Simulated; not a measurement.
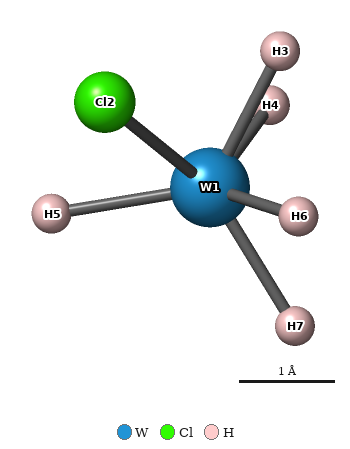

Fig. 1: The input geometry (ball-and-stick view, seen at a tilt; atoms are numbered from 1 in the order of the input). Sticks mark near contacts.

## WH5Cl: molecular dynamics (part 1 of 3)

- system: WH5Cl
- method: RKS B3LYP-D4/def2-SVP

It belongs to a series of runs on one base structure; here: dynamics from the highest image of the converged band. Figures and captions count atoms from 1; the log counts them from 0 in places.

### Input
```yaml
crystal:
  periodic: [false, false, false]
  atoms:
    - { symbol: W, position_ang: [-0.076642, 0.15718, -0.006268] }
    - { symbol: Cl, position_ang: [0.361816, -0.927266, 2.083557] }
    - { symbol: H, position_ang: [1.447955, 0.589566, 0.5172] }
    - { symbol: H, position_ang: [0.379924, 1.741697, -0.47306] }
    - { symbol: H, position_ang: [-1.507088, 0.165187, 0.911231] }
    - { symbol: H, position_ang: [0.927988, -1.148551, -0.27502] }
    - { symbol: H, position_ang: [-0.312654, -0.577812, -1.53634] }
basis:
  gaussian: { orbitals: def2-SVP }
hamiltonian:
  xc: b3lyp
  dispersion: d4
md:
  timestep: 0.5
  n_steps: 195
  ensemble: nve
  temperature: 300.0
  initial_velocities: maxwell_boltzmann
  seed: 7282
```

Machine: 1 thread of Arm Neoverse V1, 24 GiB of memory available, shared host.

Run as:
```bash
dft run input.yaml --threads 1 --pin off --max-ram 2048MiB --backend cpu --events-out ev --progress --plain --runs-dir out
```

### Log
```
Engine: dft, aarch64-unknown-linux-gnu
Functional definition: B3LYP
  parameter a0 = 0.2
  parameter ax = 0.72
  parameter ac = 0.81
  exchange = (1 - a0 - ax)*slater_x + ax*b88_x + a0*exact_x
  correlation = (1 - ac)*vwn_rpa_c + ac*lyp_c
805 factors; integrals over basis functions are off by at most 3.3e-4 eV
mean field evaluation 1: about -14423.7033 eV, gradient 1.7e1 eV
mean field evaluation 2: about -14421.9656 eV, gradient 3.2e1 eV
mean field evaluation 4: about -14424.4996 eV, gradient 2.6e0 eV
mean field evaluation 8: about -14424.5467 eV, gradient 1.2e-1 eV
mean field evaluation 16: about -14424.5468 eV, gradient 3.7e-5 eV
mean field -14424.54675026 eV, -530.0923157629 hartree, gradient 3.7e-5 eV, S^2 0.000000; 0 other end points of the search recorded, 0 dependent functions left out
the calculation of the forces begins
reference -14424.54703010 eV, -530.0923260471 hartree; 18, 18 occupied and 57, 57 virtual orbitals, 805 factors
md step     0: t =     0.00 fs  T =   300.0 K  F+E_penalty+E_count = -14424.79101505 eV  E_kin = 0.193890 eV  conserved = -14424.59712505 eV  (28 SCF iters)
these checks for a lower state are left out or cut short: starts, cluster_reference, orbital_swaps, neighbouring_geometries, increment
805 factors; integrals over basis functions are off by at most 3.3e-4 eV
mean field -14424.54440746 eV, -530.0922296670 hartree, gradient 8.8e-6 eV, S^2 0.000000; 0 other end points of the search recorded, 0 dependent functions left out
the calculation of the forces begins
reference -14424.54468719 eV, -530.0922399466 hartree; 18, 18 occupied and 57, 57 virtual orbitals, 805 factors
md step     1: t =     0.50 fs  T =   296.5 K  F+E_penalty+E_count = -14424.78872578 eV  E_kin = 0.191612 eV  conserved = -14424.59711427 eV  (35 SCF iters, 9 dispersion substeps)
[... from here on the SCF iterations and repeated set-up lines of each step are left out, up to the last step ...]
md step     2: t =     1.00 fs  T =   287.1 K  F+E_penalty+E_count = -14424.78262273 eV  E_kin = 0.185539 eV  conserved = -14424.59708390 eV  (35 SCF iters, 9 dispersion substeps)
md step     3: t =     1.50 fs  T =   272.5 K  F+E_penalty+E_count = -14424.77318587 eV  E_kin = 0.176148 eV  conserved = -14424.59703799 eV  (35 SCF iters, 9 dispersion substeps)
md step     4: t =     2.00 fs  T =   254.0 K  F+E_penalty+E_count = -14424.76114098 eV  E_kin = 0.164159 eV  conserved = -14424.59698226 eV  (35 SCF iters, 9 dispersion substeps)
md step     5: t =     2.50 fs  T =   232.8 K  F+E_penalty+E_count = -14424.74736933 eV  E_kin = 0.150446 eV  conserved = -14424.59692323 eV  (35 SCF iters, 9 dispersion substeps)
md step     6: t =     3.00 fs  T =   210.3 K  F+E_penalty+E_count = -14424.73280413 eV  E_kin = 0.135937 eV  conserved = -14424.59686758 eV  (35 SCF iters, 9 dispersion substeps)
md step     7: t =     3.50 fs  T =   188.0 K  F+E_penalty+E_count = -14424.71832714 eV  E_kin = 0.121506 eV  conserved = -14424.59682091 eV  (35 SCF iters, 9 dispersion substeps)
md step     8: t =     4.00 fs  T =   166.9 K  F+E_penalty+E_count = -14424.70468021 eV  E_kin = 0.107893 eV  conserved = -14424.59678695 eV  (35 SCF iters, 9 dispersion substeps)
md step     9: t =     4.50 fs  T =   148.0 K  F+E_penalty+E_count = -14424.69240325 eV  E_kin = 0.095636 eV  conserved = -14424.59676768 eV  (35 SCF iters, 9 dispersion substeps)
md step    10: t =     5.00 fs  T =   131.6 K  F+E_penalty+E_count = -14424.68180361 eV  E_kin = 0.085041 eV  conserved = -14424.59676275 eV  (35 SCF iters, 9 dispersion substeps)
md step    11: t =     5.50 fs  T =   117.9 K  F+E_penalty+E_count = -14424.67296041 eV  E_kin = 0.076190 eV  conserved = -14424.59677025 eV  (35 SCF iters, 9 dispersion substeps)
md step    12: t =     6.00 fs  T =   106.7 K  F+E_penalty+E_count = -14424.66575811 eV  E_kin = 0.068972 eV  conserved = -14424.59678626 eV  (35 SCF iters, 9 dispersion substeps)
md step    13: t =     6.50 fs  T =    97.7 K  F+E_penalty+E_count = -14424.65994500 eV  E_kin = 0.063139 eV  conserved = -14424.59680640 eV  (34 SCF iters, 9 dispersion substeps)
md step    14: t =     7.00 fs  T =    90.3 K  F+E_penalty+E_count = -14424.65520408 eV  E_kin = 0.058378 eV  conserved = -14424.59682600 eV  (34 SCF iters, 9 dispersion substeps)
md step    15: t =     7.50 fs  T =    84.2 K  F+E_penalty+E_count = -14424.65122788 eV  E_kin = 0.054387 eV  conserved = -14424.59684071 eV  (33 SCF iters, 9 dispersion substeps)
md step    16: t =     8.00 fs  T =    78.8 K  F+E_penalty+E_count = -14424.64778711 eV  E_kin = 0.050940 eV  conserved = -14424.59684722 eV  (30 SCF iters, 9 dispersion substeps)
md step    17: t =     8.50 fs  T =    74.2 K  F+E_penalty+E_count = -14424.64478407 eV  E_kin = 0.047941 eV  conserved = -14424.59684351 eV  (33 SCF iters, 9 dispersion substeps)
md step    18: t =     9.00 fs  T =    70.3 K  F+E_penalty+E_count = -14424.64228390 eV  E_kin = 0.045455 eV  conserved = -14424.59682925 eV  (33 SCF iters, 9 dispersion substeps)
md step    19: t =     9.50 fs  T =    67.6 K  F+E_penalty+E_count = -14424.64051776 eV  E_kin = 0.043711 eV  conserved = -14424.59680634 eV  (33 SCF iters, 9 dispersion substeps)
md step    20: t =    10.00 fs  T =    66.6 K  F+E_penalty+E_count = -14424.63985348 eV  E_kin = 0.043075 eV  conserved = -14424.59677851 eV  (33 SCF iters, 9 dispersion substeps)
md step    21: t =    10.50 fs  T =    68.1 K  F+E_penalty+E_count = -14424.64073563 eV  E_kin = 0.043985 eV  conserved = -14424.59675095 eV  (35 SCF iters, 9 dispersion substeps)
md step    22: t =    11.00 fs  T =    72.5 K  F+E_penalty+E_count = -14424.64360085 eV  E_kin = 0.046871 eV  conserved = -14424.59672991 eV  (35 SCF iters, 9 dispersion substeps)
md step    23: t =    11.50 fs  T =    80.5 K  F+E_penalty+E_count = -14424.64878022 eV  E_kin = 0.052059 eV  conserved = -14424.59672114 eV  (35 SCF iters, 9 dispersion substeps)
md step    24: t =    12.00 fs  T =    92.3 K  F+E_penalty+E_count = -14424.65640811 eV  E_kin = 0.059679 eV  conserved = -14424.59672912 eV  (35 SCF iters, 9 dispersion substeps)
md step    25: t =    12.50 fs  T =   107.7 K  F+E_penalty+E_count = -14424.66635521 eV  E_kin = 0.069600 eV  conserved = -14424.59675542 eV  (35 SCF iters, 9 dispersion substeps)
md step    26: t =    13.00 fs  T =   126.0 K  F+E_penalty+E_count = -14424.67820398 eV  E_kin = 0.081406 eV  conserved = -14424.59679842 eV  (35 SCF iters, 9 dispersion substeps)
md step    27: t =    13.50 fs  T =   146.1 K  F+E_penalty+E_count = -14424.69127334 eV  E_kin = 0.094420 eV  conserved = -14424.59685362 eV  (35 SCF iters, 9 dispersion substeps)
md step    28: t =    14.00 fs  T =   166.8 K  F+E_penalty+E_count = -14424.70468947 eV  E_kin = 0.107775 eV  conserved = -14424.59691429 eV  (34 SCF iters, 9 dispersion substeps)
md step    29: t =    14.50 fs  T =   186.5 K  F+E_penalty+E_count = -14424.71749036 eV  E_kin = 0.120517 eV  conserved = -14424.59697304 eV  (33 SCF iters, 9 dispersion substeps)
md step    30: t =    15.00 fs  T =   203.8 K  F+E_penalty+E_count = -14424.72874349 eV  E_kin = 0.131721 eV  conserved = -14424.59702273 eV  (33 SCF iters, 9 dispersion substeps)
md step    31: t =    15.50 fs  T =   217.5 K  F+E_penalty+E_count = -14424.73765769 eV  E_kin = 0.140600 eV  conserved = -14424.59705779 eV  (33 SCF iters, 9 dispersion substeps)
md step    32: t =    16.00 fs  T =   226.8 K  F+E_penalty+E_count = -14424.74367159 eV  E_kin = 0.146597 eV  conserved = -14424.59707480 eV  (33 SCF iters, 9 dispersion substeps)
md step    33: t =    16.50 fs  T =   231.2 K  F+E_penalty+E_count = -14424.74650834 eV  E_kin = 0.149436 eV  conserved = -14424.59707274 eV  (33 SCF iters, 9 dispersion substeps)
md step    34: t =    17.00 fs  T =   230.8 K  F+E_penalty+E_count = -14424.74619299 eV  E_kin = 0.149140 eV  conserved = -14424.59705295 eV  (30 SCF iters, 9 dispersion substeps)
md step    35: t =    17.50 fs  T =   225.9 K  F+E_penalty+E_count = -14424.74303281 eV  E_kin = 0.146014 eV  conserved = -14424.59701850 eV  (32 SCF iters, 9 dispersion substeps)
md step    36: t =    18.00 fs  T =   217.5 K  F+E_penalty+E_count = -14424.73756705 eV  E_kin = 0.140593 eV  conserved = -14424.59697424 eV  (32 SCF iters, 9 dispersion substeps)
md step    37: t =    18.50 fs  T =   206.7 K  F+E_penalty+E_count = -14424.73049133 eV  E_kin = 0.133566 eV  conserved = -14424.59692572 eV  (33 SCF iters, 9 dispersion substeps)
md step    38: t =    19.00 fs  T =   194.5 K  F+E_penalty+E_count = -14424.72256845 eV  E_kin = 0.125690 eV  conserved = -14424.59687895 eV  (33 SCF iters, 9 dispersion substeps)
md step    39: t =    19.50 fs  T =   182.1 K  F+E_penalty+E_count = -14424.71453436 eV  E_kin = 0.117695 eV  conserved = -14424.59683919 eV  (34 SCF iters, 9 dispersion substeps)
md step    40: t =    20.00 fs  T =   170.5 K  F+E_penalty+E_count = -14424.70701330 eV  E_kin = 0.110203 eV  conserved = -14424.59681079 eV  (35 SCF iters, 9 dispersion substeps)
md step    41: t =    20.50 fs  T =   160.4 K  F+E_penalty+E_count = -14424.70045118 eV  E_kin = 0.103655 eV  conserved = -14424.59679594 eV  (35 SCF iters, 9 dispersion substeps)
md step    42: t =    21.00 fs  T =   152.1 K  F+E_penalty+E_count = -14424.69507885 eV  E_kin = 0.098284 eV  conserved = -14424.59679509 eV  (35 SCF iters, 9 dispersion substeps)
md step    43: t =    21.50 fs  T =   145.6 K  F+E_penalty+E_count = -14424.69090728 eV  E_kin = 0.094101 eV  conserved = -14424.59680637 eV  (35 SCF iters, 9 dispersion substeps)
md step    44: t =    22.00 fs  T =   140.7 K  F+E_penalty+E_count = -14424.68775676 eV  E_kin = 0.090930 eV  conserved = -14424.59682633 eV  (35 SCF iters, 9 dispersion substeps)
md step    45: t =    22.50 fs  T =   136.9 K  F+E_penalty+E_count = -14424.68531269 eV  E_kin = 0.088463 eV  conserved = -14424.59685018 eV  (35 SCF iters, 9 dispersion substeps)
md step    46: t =    23.00 fs  T =   133.6 K  F+E_penalty+E_count = -14424.68319966 eV  E_kin = 0.086327 eV  conserved = -14424.59687283 eV  (35 SCF iters, 9 dispersion substeps)
md step    47: t =    23.50 fs  T =   130.2 K  F+E_penalty+E_count = -14424.68106124 eV  E_kin = 0.084172 eV  conserved = -14424.59688964 eV  (35 SCF iters, 9 dispersion substeps)
md step    48: t =    24.00 fs  T =   126.5 K  F+E_penalty+E_count = -14424.67863381 eV  E_kin = 0.081737 eV  conserved = -14424.59689714 eV  (35 SCF iters, 9 dispersion substeps)
md step    49: t =    24.50 fs  T =   122.1 K  F+E_penalty+E_count = -14424.67580339 eV  E_kin = 0.078910 eV  conserved = -14424.59689319 eV  (34 SCF iters, 9 dispersion substeps)
md step    50: t =    25.00 fs  T =   117.2 K  F+E_penalty+E_count = -14424.67263856 eV  E_kin = 0.075761 eV  conserved = -14424.59687761 eV  (33 SCF iters, 9 dispersion substeps)
md step    51: t =    25.50 fs  T =   112.2 K  F+E_penalty+E_count = -14424.66939280 eV  E_kin = 0.072541 eV  conserved = -14424.59685213 eV  (34 SCF iters, 9 dispersion substeps)
md step    52: t =    26.00 fs  T =   107.8 K  F+E_penalty+E_count = -14424.66647535 eV  E_kin = 0.069655 eV  conserved = -14424.59682047 eV  (29 SCF iters, 9 dispersion substeps)
md step    53: t =    26.50 fs  T =   104.6 K  F+E_penalty+E_count = -14424.66439197 eV  E_kin = 0.067604 eV  conserved = -14424.59678779 eV  (35 SCF iters, 9 dispersion substeps)
md step    54: t =    27.00 fs  T =   103.5 K  F+E_penalty+E_count = -14424.66366268 eV  E_kin = 0.066903 eV  conserved = -14424.59676007 eV  (35 SCF iters, 9 dispersion substeps)
md step    55: t =    27.50 fs  T =   105.2 K  F+E_penalty+E_count = -14424.66472758 eV  E_kin = 0.067985 eV  conserved = -14424.59674301 eV  (35 SCF iters, 9 dispersion substeps)
md step    56: t =    28.00 fs  T =   110.0 K  F+E_penalty+E_count = -14424.66785667 eV  E_kin = 0.071116 eV  conserved = -14424.59674113 eV  (35 SCF iters, 9 dispersion substeps)
md step    57: t =    28.50 fs  T =   118.1 K  F+E_penalty+E_count = -14424.67307972 eV  E_kin = 0.076323 eV  conserved = -14424.59675669 eV  (35 SCF iters, 9 dispersion substeps)
md step    58: t =    29.00 fs  T =   129.0 K  F+E_penalty+E_count = -14424.68015136 eV  E_kin = 0.083362 eV  conserved = -14424.59678906 eV  (35 SCF iters, 9 dispersion substeps)
md step    59: t =    29.50 fs  T =   141.9 K  F+E_penalty+E_count = -14424.68856072 eV  E_kin = 0.091726 eV  conserved = -14424.59683503 eV  (35 SCF iters, 9 dispersion substeps)
md step    60: t =    30.00 fs  T =   155.8 K  F+E_penalty+E_count = -14424.69758442 eV  E_kin = 0.100696 eV  conserved = -14424.59688886 eV  (35 SCF iters, 9 dispersion substeps)
md step    61: t =    30.50 fs  T =   169.3 K  F+E_penalty+E_count = -14424.70637613 eV  E_kin = 0.109433 eV  conserved = -14424.59694351 eV  (35 SCF iters, 9 dispersion substeps)
md step    62: t =    31.00 fs  T =   181.2 K  F+E_penalty+E_count = -14424.71407627 eV  E_kin = 0.117084 eV  conserved = -14424.59699193 eV  (35 SCF iters, 9 dispersion substeps)
md step    63: t =    31.50 fs  T =   190.2 K  F+E_penalty+E_count = -14424.71992337 eV  E_kin = 0.122895 eV  conserved = -14424.59702804 eV  (35 SCF iters, 9 dispersion substeps)
md step    64: t =    32.00 fs  T =   195.4 K  F+E_penalty+E_count = -14424.72334992 eV  E_kin = 0.126302 eV  conserved = -14424.59704762 eV  (34 SCF iters, 9 dispersion substeps)
md step    65: t =    32.50 fs  T =   196.5 K  F+E_penalty+E_count = -14424.72404941 eV  E_kin = 0.127001 eV  conserved = -14424.59704875 eV  (34 SCF iters, 9 dispersion substeps)
md step    66: t =    33.00 fs  T =   193.4 K  F+E_penalty+E_count = -14424.72200684 eV  E_kin = 0.124975 eV  conserved = -14424.59703193 eV  (34 SCF iters, 9 dispersion substeps)
md step    67: t =    33.50 fs  T =   186.4 K  F+E_penalty+E_count = -14424.71749110 eV  E_kin = 0.120491 eV  conserved = -14424.59699988 eV  (35 SCF iters, 9 dispersion substeps)
md step    68: t =    34.00 fs  T =   176.5 K  F+E_penalty+E_count = -14424.71101227 eV  E_kin = 0.114055 eV  conserved = -14424.59695704 eV  (35 SCF iters, 9 dispersion substeps)
md step    69: t =    34.50 fs  T =   164.5 K  F+E_penalty+E_count = -14424.70325121 eV  E_kin = 0.106342 eV  conserved = -14424.59690915 eV  (30 SCF iters, 9 dispersion substeps)
md step    70: t =    35.00 fs  T =   151.8 K  F+E_penalty+E_count = -14424.69497076 eV  E_kin = 0.098109 eV  conserved = -14424.59686182 eV  (35 SCF iters, 9 dispersion substeps)
md step    71: t =    35.50 fs  T =   139.4 K  F+E_penalty+E_count = -14424.68692256 eV  E_kin = 0.090102 eV  conserved = -14424.59682073 eV  (35 SCF iters, 9 dispersion substeps)
md step    72: t =    36.00 fs  T =   128.4 K  F+E_penalty+E_count = -14424.67975886 eV  E_kin = 0.082969 eV  conserved = -14424.59679026 eV  (34 SCF iters, 9 dispersion substeps)
md step    73: t =    36.50 fs  T =   119.4 K  F+E_penalty+E_count = -14424.67396284 eV  E_kin = 0.077190 eV  conserved = -14424.59677319 eV  (34 SCF iters, 9 dispersion substeps)
md step    74: t =    37.00 fs  T =   113.0 K  F+E_penalty+E_count = -14424.66980469 eV  E_kin = 0.073034 eV  conserved = -14424.59677023 eV  (34 SCF iters, 9 dispersion substeps)
md step    75: t =    37.50 fs  T =   109.2 K  F+E_penalty+E_count = -14424.66732893 eV  E_kin = 0.070548 eV  conserved = -14424.59678049 eV  (35 SCF iters, 9 dispersion substeps)
md step    76: t =    38.00 fs  T =   107.6 K  F+E_penalty+E_count = -14424.66637153 eV  E_kin = 0.069570 eV  conserved = -14424.59680112 eV  (35 SCF iters, 9 dispersion substeps)
md step    77: t =    38.50 fs  T =   108.0 K  F+E_penalty+E_count = -14424.66660478 eV  E_kin = 0.069777 eV  conserved = -14424.59682805 eV  (34 SCF iters, 9 dispersion substeps)
md step    78: t =    39.00 fs  T =   109.5 K  F+E_penalty+E_count = -14424.66760182 eV  E_kin = 0.070745 eV  conserved = -14424.59685658 eV  (34 SCF iters, 9 dispersion substeps)
md step    79: t =    39.50 fs  T =   111.5 K  F+E_penalty+E_count = -14424.66891233 eV  E_kin = 0.072030 eV  conserved = -14424.59688188 eV  (33 SCF iters, 9 dispersion substeps)
md step    80: t =    40.00 fs  T =   113.3 K  F+E_penalty+E_count = -14424.67013977 eV  E_kin = 0.073240 eV  conserved = -14424.59689962 eV  (33 SCF iters, 9 dispersion substeps)
md step    81: t =    40.50 fs  T =   114.7 K  F+E_penalty+E_count = -14424.67101057 eV  E_kin = 0.074104 eV  conserved = -14424.59690664 eV  (33 SCF iters, 9 dispersion substeps)
md step    82: t =    41.00 fs  T =   115.3 K  F+E_penalty+E_count = -14424.67142464 eV  E_kin = 0.074523 eV  conserved = -14424.59690116 eV  (33 SCF iters, 9 dispersion substeps)
md step    83: t =    41.50 fs  T =   115.4 K  F+E_penalty+E_count = -14424.67147970 eV  E_kin = 0.074596 eV  conserved = -14424.59688375 eV  (33 SCF iters, 9 dispersion substeps)
md step    84: t =    42.00 fs  T =   115.4 K  F+E_penalty+E_count = -14424.67146074 eV  E_kin = 0.074603 eV  conserved = -14424.59685751 eV  (33 SCF iters, 9 dispersion substeps)
md step    85: t =    42.50 fs  T =   116.0 K  F+E_penalty+E_count = -14424.67179187 eV  E_kin = 0.074964 eV  conserved = -14424.59682742 eV  (33 SCF iters, 9 dispersion substeps)
md step    86: t =    43.00 fs  T =   117.8 K  F+E_penalty+E_count = -14424.67295507 eV  E_kin = 0.076155 eV  conserved = -14424.59680003 eV  (33 SCF iters, 9 dispersion substeps)
```

The B3LYP-D4/def2-SVP dynamics run behind this (7 atoms in its input) took 12 min on one thread of Arm Neoverse V1. The machine was shared with other jobs. The program was a development build.
